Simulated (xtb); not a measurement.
## Run report: C₂H₃FGaNS, geometry relaxation (part 1 of 4)

System: C₂H₃FGaNS.
Method: GFN2-xTB (xtb 6.7.1).

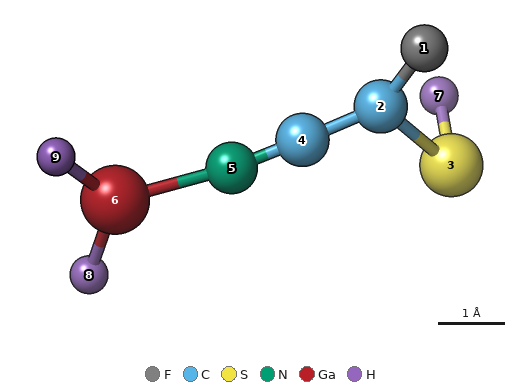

Fig. 1: The structure as given in the input (ball-and-stick view, seen at a tilt; atoms are numbered from 1 in the order of the input). Sticks mark near contacts.

Input file (struc.xyz):
```
9

F      2.793740     0.048980     0.681740
C      1.615630    -0.429420     0.500500
S      1.546890    -2.367420     0.784880
C      0.436920     0.082480     0.264830
N     -0.614750     0.502850    -0.010460
Ga    -2.177680     1.346880    -0.540370
H      2.051100    -2.591760    -0.486240
H     -3.391830     0.404660    -0.607880
H     -2.199640     2.860730    -0.776670
```

Launched with:
```bash
xtb struc.xyz --ohess normal --gfn 2 > run.log
```

Output:
```
* xtb version 6.7.1
   ID    Z sym.   atoms
    1    9 F      1
    2    6 C      2, 4
    3   16 S      3
    4    7 N      5
    5   31 Ga     6
    6    1 H      7-9

           -------------------------------------------------
          |                Calculation Setup                |
           -------------------------------------------------

          program call               : xtb struc.xyz --ohess normal --gfn 2
          coordinate file            : struc.xyz
          omp threads                :                     1

           -------------------------------------------------
          |                 G F N 2 - x T B                 |
           -------------------------------------------------

      * Hamiltonian:
        H0-scaling (s, p, d)           1.850000    2.230000    2.230000
        zeta-weighting                 0.500000
      * Dispersion:
        s8                             2.700000
        a1                             0.520000
        a2                             5.000000
        s9                             5.000000
      * Repulsion:
        kExp                           1.500000    1.000000
        rExp                           1.000000
      * Coulomb:
        alpha                          2.000000
        third order                    shell-resolved
        anisotropic                    true
        a3                             3.000000
        a5                             4.000000
        cn-shift                       1.200000
        cn-exp                         4.000000
        max-rad                        5.000000

          ...................................................
          :                      SETUP                      :
          :.................................................:
          :  # basis functions                  39          :
          :  # atomic orbitals                  37          :
          :  # shells                           17          :
          :  # electrons                        32          :
          :  max. iterations                   250          :
          :  Hamiltonian                  GFN2-xTB          :
          :  restarted?                      false          :
          :  GBSA solvation                  false          :
          :  PC potential                    false          :
          :  electronic temp.          300.0000000     K    :
          :  accuracy                    1.0000000          :
          :  -> integral cutoff          0.2500000E+02      :
          :  -> integral neglect         0.1000000E-07      :
          :  -> SCF convergence          0.1000000E-05 Eh   :
          :  -> wf. convergence          0.1000000E-03 e    :
          :  Broyden damping             0.4000000          :
          :  net charge                          0          :
          :  unpaired electrons                  0          :
          ...................................................

 iter      E             dE          RMSdq      gap      omega  full diag
   1    -17.9509630 -0.179510E+02  0.171E+01    1.98       0.0  T
   2    -17.9936438 -0.426808E-01  0.959E+00    2.01       1.0  T
   3    -17.9653257  0.283181E-01  0.329E+00    2.37       1.0  T
   4    -17.9903581 -0.250324E-01  0.132E+00    1.93       1.0  T
   5    -18.0010470 -0.106890E-01  0.396E-01    2.08       1.0  T
   6    -18.0010321  0.149513E-04  0.148E-01    2.06       1.0  T
   7    -18.0010988 -0.667188E-04  0.609E-02    2.08       1.0  T
   8    -18.0011063 -0.752522E-05  0.271E-02    2.08       1.2  T
   9    -18.0011064 -0.773004E-07  0.731E-03    2.08       4.6  T
  10    -18.0011064 -0.263810E-07  0.300E-03    2.08      11.1  T
  11    -18.0011065 -0.949806E-08  0.553E-04    2.08      60.3  T
  12    -18.0011065 -0.328384E-09  0.123E-04    2.08     270.7  T

   *** convergence criteria satisfied after 12 iterations ***

         #    Occupation            Energy/Eh            Energy/eV
      -------------------------------------------------------------
         1        2.0000           -0.8380320             -22.8040
       ...           ...                  ...                  ...
        10        2.0000           -0.5121830             -13.9372
        11        2.0000           -0.4992826             -13.5862
        12        2.0000           -0.4901780             -13.3384
        13        2.0000           -0.4559592             -12.4073
        14        2.0000           -0.4502796             -12.2527
        15        2.0000           -0.3869525             -10.5295
        16        2.0000           -0.3682468             -10.0205 (HOMO)
        17                         -0.2918866              -7.9426 (LUMO)
        18                         -0.2573891              -7.0039
        19                         -0.2210153              -6.0141
        20                         -0.2040291              -5.5519
        21                         -0.1572634              -4.2794
       ...                                ...                  ...
        37                          1.2977740              35.3142
      -------------------------------------------------------------
                  HL-Gap            0.0763602 Eh            2.0779 eV
             Fermi-level           -0.3300667 Eh           -8.9816 eV

 SCC (total)                   0 d,  0 h,  0 min,  0.016 sec
 SCC setup                      ...        0 min,  0.000 sec (  0.650%)
 Dispersion                     ...        0 min,  0.000 sec (  0.279%)
 classical contributions        ...        0 min,  0.000 sec (  0.097%)
 integral evaluation            ...        0 min,  0.002 sec ( 10.022%)
 iterations                     ...        0 min,  0.008 sec ( 50.466%)
 molecular gradient             ...        0 min,  0.006 sec ( 36.672%)
 printout                       ...        0 min,  0.000 sec (  1.697%)

         :::::::::::::::::::::::::::::::::::::::::::::::::::::
         ::                     SUMMARY                     ::
         :::::::::::::::::::::::::::::::::::::::::::::::::::::
         :: total energy             -17.814107832130 Eh    ::
         :: gradient norm              0.171554886625 Eh/a0 ::
         :: HOMO-LUMO gap              2.077867507042 eV    ::
         ::.................................................::
         :: SCC energy               -18.001110626610 Eh    ::
         :: -> isotropic ES            0.032105898644 Eh    ::
         :: -> anisotropic ES          0.003478909713 Eh    ::
         :: -> anisotropic XC          0.004422291476 Eh    ::
         :: -> dispersion             -0.005967255992 Eh    ::
         :: repulsion energy           0.187002794479 Eh    ::
         :: add. restraining           0.000000000000 Eh    ::
         :: total charge               0.000000000000 e     ::
         :::::::::::::::::::::::::::::::::::::::::::::::::::::

      -----------------------------------------------------------
     |                   =====================                   |
     |                        A N C O P T                        |
     |                   =====================                   |
     |               Approximate Normal Coordinate               |
     |                Rational Function Optimizer                |
      -----------------------------------------------------------
      -----------------------------------------------------------
     |                   =====================                   |
     |                        A N C O P T                        |
     |                   =====================                   |
     |               Approximate Normal Coordinate               |
     |                Rational Function Optimizer                |
      -----------------------------------------------------------

          ...................................................
          :                      SETUP                      :
          :.................................................:
          :   optimization level            normal          :
          :   max. optcycles                   200          :
          :   ANC micro-cycles                  20          :
          :   degrees of freedom                21          :
          :.................................................:
          :   RF solver                   davidson          :
          :   write xtbopt.log                true          :
          :   linear?                        false          :
          :   energy convergence         0.5000000E-05 Eh   :
          :   grad. convergence          0.1000000E-02 Eh/α :
          :   maxmium RF displ.          1.0000000          :
          :   Hlow (freq-cutoff)         0.1000000E-01      :
          :   Hmax (freq-cutoff)         5.0000000          :
          :   S6 in model hess.         20.0000000          :
          ...................................................

generating ANC from exact Hessian ...
Using Lindh-Hessian (1995)
 Shifting diagonal of input Hessian by    1.0129516491351900E-002
 Lowest  eigenvalues of input Hessian
    0.010000    0.000000    0.000000    0.000000    0.000000    0.000000
    0.000000    0.010265    0.010312    0.011851    0.013067    0.016449
    0.022358    0.024107    0.026996    0.061703    0.157006    0.179346
 Highest eigenvalues
    0.562992    0.681084    0.709797    1.117668    1.806776    2.877154

........................................................................
.............................. CYCLE    1 ..............................
........................................................................

 iter      E             dE          RMSdq      gap      omega  full diag
   1    -18.0011065 -0.180011E+02  0.565E-05    2.08       0.0  T
   2    -18.0011065 -0.366995E-11  0.291E-05    2.08    1145.5  T
   3    -18.0011065 -0.170530E-11  0.163E-05    2.08    2047.8  T
     SCC iter.                  ...        0 min,  0.004 sec
     gradient                   ...        0 min,  0.006 sec
 * total energy  :   -17.8141078 Eh     change       -0.1244871E-10 Eh
   gradient norm :     0.1715522 Eh/α   predicted     0.0000000E+00 (-100.00%)
   displ. norm   :     0.2169284 α      lambda       -0.1908947E-01
   maximum displ.:     0.0993594 α      in ANC's #7, #4, #9, ...

........................................................................
.............................. CYCLE    2 ..............................
........................................................................

 iter      E             dE          RMSdq      gap      omega  full diag
   1    -17.9912471 -0.179912E+02  0.811E-01    2.14       0.0  T
   2    -17.9916117 -0.364516E-03  0.584E-01    2.22       1.0  T
   3    -17.9919204 -0.308723E-03  0.322E-01    2.14       1.0  T
   4    -17.9922791 -0.358761E-03  0.664E-02    2.17       1.0  T
   5    -17.9922801 -0.959990E-06  0.188E-02    2.17       1.8  T
   6    -17.9922803 -0.230490E-06  0.623E-03    2.17       5.4  T
   7    -17.9922803 -0.828185E-08  0.314E-03    2.17      10.6  T
   8    -17.9922804 -0.354506E-07  0.101E-03    2.17      33.1  T
   9    -17.9922804 -0.915470E-09  0.391E-04    2.17      85.3  T
  10    -17.9922804 -0.450839E-10  0.128E-04    2.17     261.3  T
     SCC iter.                  ...        0 min,  0.009 sec
     gradient                   ...        0 min,  0.006 sec
 * total energy  :   -17.8266533 Eh     change       -0.1254551E-01 Eh
   gradient norm :     0.0601603 Eh/α   predicted    -0.9993893E-02 ( -20.34%)
   displ. norm   :     0.1952788 α      lambda       -0.7324173E-02
   maximum displ.:     0.0983444 α      in ANC's #7, #19, #4, ...

........................................................................
.............................. CYCLE    3 ..............................
........................................................................

 iter      E             dE          RMSdq      gap      omega  full diag
   1    -17.9956896 -0.179957E+02  0.632E-01    2.30       0.0  T
   2    -17.9958281 -0.138431E-03  0.374E-01    2.29       1.0  T
   3    -17.9957704  0.576290E-04  0.141E-01    2.29       1.0  T
   4    -17.9958355 -0.650408E-04  0.627E-02    2.28       1.0  T
   5    -17.9958545 -0.190128E-04  0.140E-02    2.29       2.4  T
   6    -17.9958549 -0.386360E-06  0.669E-03    2.29       5.0  T
   7    -17.9958549 -0.108511E-07  0.410E-03    2.29       8.1  T
   8    -17.9958549 -0.694399E-07  0.123E-03    2.29      27.0  T
   9    -17.9958549 -0.516660E-09  0.355E-04    2.29      94.0  T
  10    -17.9958549 -0.368665E-10  0.133E-04    2.29     250.2  T
     SCC iter.                  ...        0 min,  0.009 sec
     gradient                   ...        0 min,  0.007 sec
 * total energy  :   -17.8308711 Eh     change       -0.4217805E-02 Eh
   gradient norm :     0.0339063 Eh/α   predicted    -0.3801732E-02 (  -9.86%)
   displ. norm   :     0.1286695 α      lambda       -0.1262783E-02
   maximum displ.:     0.1035966 α      in ANC's #9, #4, #10, ...

........................................................................
.............................. CYCLE    4 ..............................
........................................................................

 iter      E             dE          RMSdq      gap      omega  full diag
   1    -17.9979391 -0.179979E+02  0.365E-01    2.32       0.0  T
   2    -17.9979827 -0.436381E-04  0.235E-01    2.28       1.0  T
   3    -17.9979523  0.303783E-04  0.132E-01    2.32       1.0  T
   4    -17.9980307 -0.783719E-04  0.296E-02    2.30       1.1  T
   5    -17.9980335 -0.276295E-05  0.113E-02    2.30       3.0  T
   6    -17.9980335 -0.671508E-07  0.345E-03    2.30       9.7  T
   7    -17.9980336 -0.457776E-07  0.194E-03    2.30      17.2  T
   8    -17.9980336 -0.775717E-08  0.511E-04    2.30      65.2  T
   9    -17.9980336 -0.218847E-10  0.189E-04    2.30     176.5  T
     SCC iter.                  ...        0 min,  0.008 sec
     gradient                   ...        0 min,  0.006 sec
 * total energy  :   -17.8315443 Eh     change       -0.6731709E-03 Eh
   gradient norm :     0.0140672 Eh/α   predicted    -0.6418449E-03 (  -4.65%)
   displ. norm   :     0.1009921 α      lambda       -0.6421463E-03
   maximum displ.:     0.0484043 α      in ANC's #8, #12, #4, ...

........................................................................
.............................. CYCLE    5 ..............................
........................................................................

 iter      E             dE          RMSdq      gap      omega  full diag
   1    -18.0000548 -0.180001E+02  0.254E-01    2.36       0.0  T
   2    -18.0000967 -0.419602E-04  0.197E-01    2.31       1.0  T
   3    -18.0001781 -0.814020E-04  0.978E-02    2.33       1.0  T
   4    -18.0001912 -0.130360E-04  0.155E-02    2.32       2.2  T
   5    -18.0001915 -0.336269E-06  0.610E-03    2.33       5.5  T
   6    -18.0001916 -0.514627E-07  0.274E-03    2.33      12.2  T
   7    -18.0001916 -0.989172E-08  0.127E-03    2.33      26.3  T
   8    -18.0001916 -0.410043E-08  0.335E-04    2.33      99.6  T
   9    -18.0001916 -0.576605E-10  0.995E-05    2.33     335.0  T
     SCC iter.                  ...        0 min,  0.008 sec
     gradient                   ...        0 min,  0.006 sec
 * total energy  :   -17.8318405 Eh     change       -0.2961404E-03 Eh
   gradient norm :     0.0060076 Eh/α   predicted    -0.3243484E-03 (   9.53%)
   displ. norm   :     0.0810492 α      lambda       -0.1778947E-03
   maximum displ.:     0.0609445 α      in ANC's #4, #7, #6, ...

........................................................................
.............................. CYCLE    6 ..............................
........................................................................

 iter      E             dE          RMSdq      gap      omega  full diag
   1    -18.0013447 -0.180013E+02  0.202E-01    2.34       0.0  T
   2    -18.0013471 -0.239098E-05  0.121E-01    2.33       1.0  T
   3    -18.0013412  0.584623E-05  0.323E-02    2.34       1.0  T
   4    -18.0013478 -0.661153E-05  0.121E-02    2.33       2.8  T
   5    -18.0013482 -0.390378E-06  0.399E-03    2.33       8.3  T
   6    -18.0013482 -0.119708E-07  0.102E-03    2.33      32.6  T
   7    -18.0013482 -0.275666E-08  0.624E-04    2.33      53.4  T
   8    -18.0013482 -0.126498E-08  0.143E-04    2.33     232.4  T
     SCC iter.                  ...        0 min,  0.008 sec
     gradient                   ...        0 min,  0.007 sec
 * total energy  :   -17.8319726 Eh     change       -0.1321815E-03 Eh
   gradient norm :     0.0053675 Eh/α   predicted    -0.8953024E-04 ( -32.27%)
   displ. norm   :     0.1174452 α      lambda       -0.1866895E-03
   maximum displ.:     0.0659129 α      in ANC's #4, #7, #10, ...
```

Run time: the xtb run behind this (9 atoms in its input) took 1.2 s on one thread of Intel Xeon at 2.5 GHz (Skylake/Cascade Lake). The host was shared, so the time is rough.
